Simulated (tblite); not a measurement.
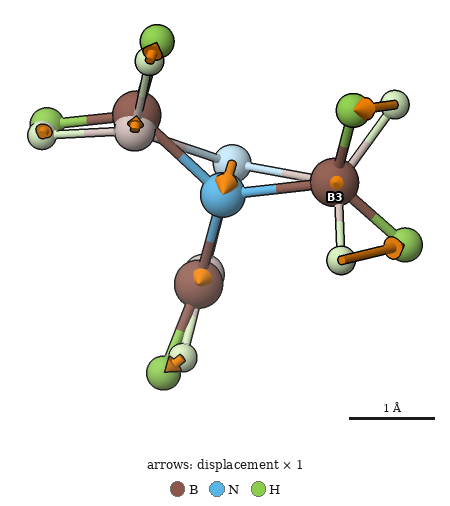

A relaxation of B$_{3}$NH$_{5}$ (multiplicity 2). The starting structure is drawn faded, the final one solid; orange arrows show the displacements, at their true length. The two geometries are superimposed by the best rigid fit.

A ball-and-stick model, seen at a tilt.

Method: GFN2-xTB geometry optimisation, gas phase in tblite 0.8.0. 

**Atoms of which element are displaced furthest, and by how much?**

Hydrogen: up to 1.23 Å, against 0.62 Å for nitrogen.

**Describe the change and its energy.**

The energy falls by 1.508 eV in 76 geometry steps. An H atom moves most after the best rigid fit: 1.23 Å. Largest moves by element: H 1.23 Å, N 0.62 Å, B 0.31 Å. Among the contacts that change: B–N 1.519 → 1.404 Å, B–N 1.547 → 1.432 Å, B–H 1.194 → 1.162 Å, B–H 1.177 → 1.168 Å. Among the angles between lasting bonds that change: B–N–B 108.2° → 120.5°, B–N–B 107.6° → 119.7°, B–N–B 108.9° → 119.7°. The run took 0.17 s on 1 thread of Arm Neoverse V2, on a shared host.
